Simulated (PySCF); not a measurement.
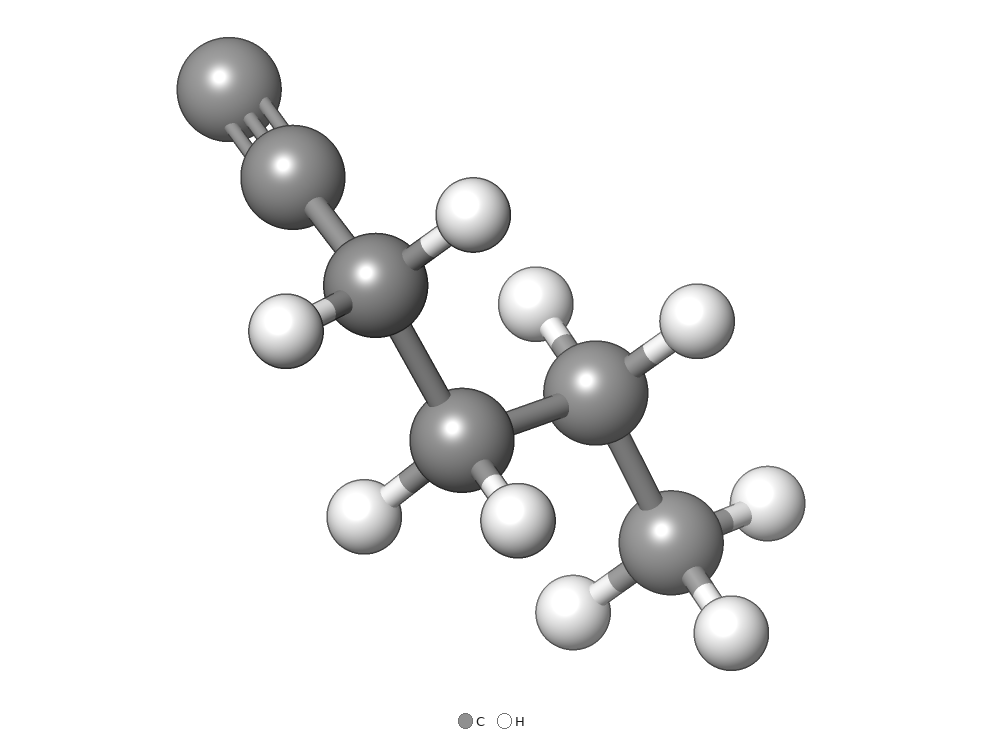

A ball-and-stick model of a molecule.

State: charge −1, singlet. The geometry was computed by an optimisation with PBE0-D3(BJ)/def2-SVP. No frequency run is at hand to confirm it as a minimum.

What does the picture show?

The species is C₆H₉⁻. Its SMILES string is `[C-]#CCCCC`. It has no ring. The point group is C1. Coordination: 1 C linear; 4 C tetrahedral.

The PBE0-D3(BJ)/def2-SVP geometry optimisation behind this (15 atoms in its input) took 29 s of wall time on one thread (processor not recorded).
